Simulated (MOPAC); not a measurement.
# As4 (Arsenic tetramer) at PM7-

What is the vertical ionisation energy of As4 (Arsenic tetramer) at PM7-? 

Program for the calculation: MOPAC 23.2.5.

3 further runs of the same task are left out: 3 set aside as unsound or not needed.

## (1) The structure to begin with

The species is As4 (4 atoms), meant as a singlet with charge 0. As SMILES, `[As]12[As]3[As]1[As]23`. The shape was relaxed beforehand at PM7-.

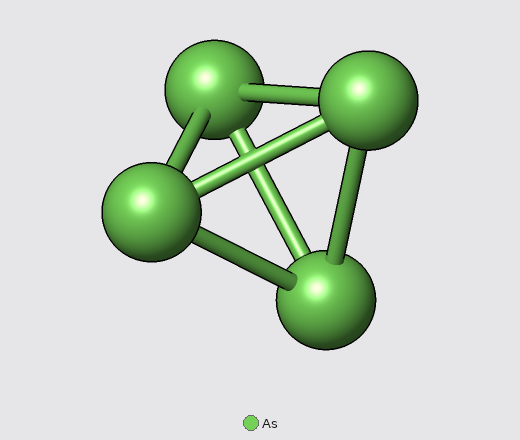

Viewed from a chosen angle; arsenic green.

## (2) The harmonic vibrations at PM7-

run.mop

```
FORCE THERMO PM7- AUX(PRECISION=9) THREADS=1


As 0.429345 1 -1.108245 1 1.029149 1
As -0.260210 1 1.352884 1 0.758547 1
As -1.322070 1 -0.450687 1 -0.733206 1
As 1.141501 1 0.203261 1 -1.063356 1
```

On the command line:

```sh
$ mopac run.mop
```

run.out, cut to the lines that bear on the results:

```text
MOPAC v23.2.5
PM7- CALCULATION RESULTS
[...]
           Empirical Formula: As4  =     4 atoms
      MOLECULAR POINT GROUP   :   Td
[...]
 DIPOLE           X         Y         Z       TOTAL
 POINT-CHG.     0.000     0.000     0.000     0.000
 HYBRID        -0.000    -0.000    -0.000     0.000
 SUM            0.000     0.000     0.000     0.000
          GRADIENT NORM =   0.00709
[...]
          ZERO POINT ENERGY       2.187 KCAL/MOL
[...]
 FREQUENCY           168.41         As1 -- As2         +21.4% ( 67.3%)     99.1%
[...]
 FREQUENCY           262.81         As1 -- As4         +22.7% ( 76.9%)     52.0%
[...]
 FREQUENCY           404.38         As3 -- As4         +16.7% ( 56.6%)    100.0%
[...]
   TEMP. (K)   PARTITION FUNCTION   H.O.F.    ENTHALPY  HEAT CAPACITY ENTROPY
                                   KCAL/MOL   CAL/MOLE    CAL/K/MOL  CAL/K/MOL
 298.00  VIB.     0.1013D+02                  1840.3025    10.4450    10.7768
         ROT.     0.7004D+05                   888.2803     2.9808    25.1516
         INT.     0.7095D+06                  2728.5828    13.4258    35.9284
         TRA.     0.5016D+28                  1480.4672     4.9680    42.9874
         TOT.                       37.364    4209.0500    18.3938    78.9159
 200.00  VIB.     0.3504D+01                   875.8397     9.0110     6.8711
         ROT.     0.3851D+05                   596.1613     2.9808    23.9629
[...]
           FORCE CONSTANT IN CARTESIAN COORDINATES (Millidynes/A)
    ATOM   CHEMICAL       X               Y               Z
   NUMBER   SYMBOL  FORCE CONSTANT  FORCE CONSTANT  FORCE CONSTANT
      1      As        2.450799        1.279921        0.987199
      2      As        2.450813        1.279897        0.987209
      3      As        0.694473        3.036267        0.987178
      4      As        0.694473        0.694473        3.328972
[...]
 * JOB ENDED NORMALLY *
[...]
```

It took 0.08 s on 1 thread of Arm Neoverse V1, shared host.

## (3) The doublet cation: the energy at PM7-

job.mop

```
DISP 1SCF CHARGE=1 PM7- AUX(PRECISION=9) THREADS=1
As4

As     0.429345 +1    -1.108245 +1     1.029149 +1
As    -0.260210 +1     1.352884 +1     0.758547 +1
As    -1.322070 +1    -0.450687 +1    -0.733206 +1
As     1.141501 +1     0.203261 +1    -1.063356 +1
```

On the command line:

```sh
$ mopac job.mop
```

job.out, cut to the lines that bear on the results:

```text
MOPAC v23.2.5
PM7- CALCULATION RESULTS
[...]
           Empirical Formula: As4  =     4 atoms
      MOLECULAR POINT GROUP   :   Td
[...]
     SCF FIELD WAS ACHIEVED
[...]
                              SUM =        247.35164 KCAL/MOL = FINAL HEAT OF FORMATION
          TOTAL ENERGY            =       -503.47633 EV
          ELECTRONIC ENERGY       =      -1216.01291 EV
          CORE-CORE REPULSION     =        712.53658 EV
          COSMO AREA              =        136.85 SQUARE ANGSTROMS
          COSMO VOLUME            =        137.55 CUBIC ANGSTROMS
          IONIZATION POTENTIAL    =         14.421459 EV
          ALPHA SOMO LUMO (EV)    =        -14.421 -6.739
          BETA  SOMO LUMO (EV)    =        -14.512 -8.991
          NO. OF ALPHA ELECTRONS  =         10
          NO. OF BETA  ELECTRONS  =          9
          MOLECULAR WEIGHT        =        299.6864         POINT GROUP:  Td
[...]
                             CARTESIAN COORDINATES
   1   As        0.429345000    -1.108245000     1.029149000
   2   As       -0.260210000     1.352884000     0.758547000
   3   As       -1.322070000    -0.450687000    -0.733206000
   4   As        1.141501000     0.203261000    -1.063356000
           Empirical Formula: As4  =     4 atoms
      MOLECULAR POINT GROUP   :   Td
[...]
              NET ATOMIC CHARGES AND DIPOLE CONTRIBUTIONS
  ATOM NO.   TYPE          CHARGE      No. of ELECS.   s-Pop       p-Pop       d-Pop
    1         As           0.249998        4.7500     1.61410     2.92797     0.20793
    2         As           0.249999        4.7500     1.61410     2.92797     0.20793
    3         As           0.250004        4.7500     1.61409     2.92797     0.20793
    4         As           0.249999        4.7500     1.61410     2.92797     0.20793
 DIPOLE           X         Y         Z       TOTAL
 POINT-CHG.    -0.000    -0.000    -0.000     0.000
 HYBRID         0.000     0.000     0.000     0.000
 SUM           -0.000    -0.000    -0.000     0.000
[...]
                    (S**2)  =    0.814479
[...]
 * JOB ENDED NORMALLY *
[...]
```

Run time: 0.06 s. Hardware: 1 thread of Arm Neoverse V1, shared host.

## (4) Outcome

Level: PM7-.

| quantity | value |
| --- | --- |
| run 2, PM7-: heat of formation | 37.4 kcal/mol |
| run 2, PM7-: lowest harmonic wavenumber | 168 cm⁻¹ |
| run 2, PM7-: highest harmonic wavenumber | 404 cm⁻¹ |
| run 2, PM7-: zero-point energy | 9.1 kJ/mol |
| doublet cation: total energy | -18.50241 Eh |
| doublet cation: HOMO energy (over α and β) | -14.42 eV |
| doublet cation: LUMO energy (over α and β) | -8.99 eV |
| doublet cation: heat of formation | 247.4 kcal/mol |
| doublet cation: ⟨S²⟩ | 0.814 |
| vertical ionisation energy (to the doublet cation) | 9.106 eV |

Removing an electron at fixed nuclei costs 9.11 eV (210 kcal/mol). All 6 modes (run 2, PM7-) are real, so the shape is a minimum at this level.
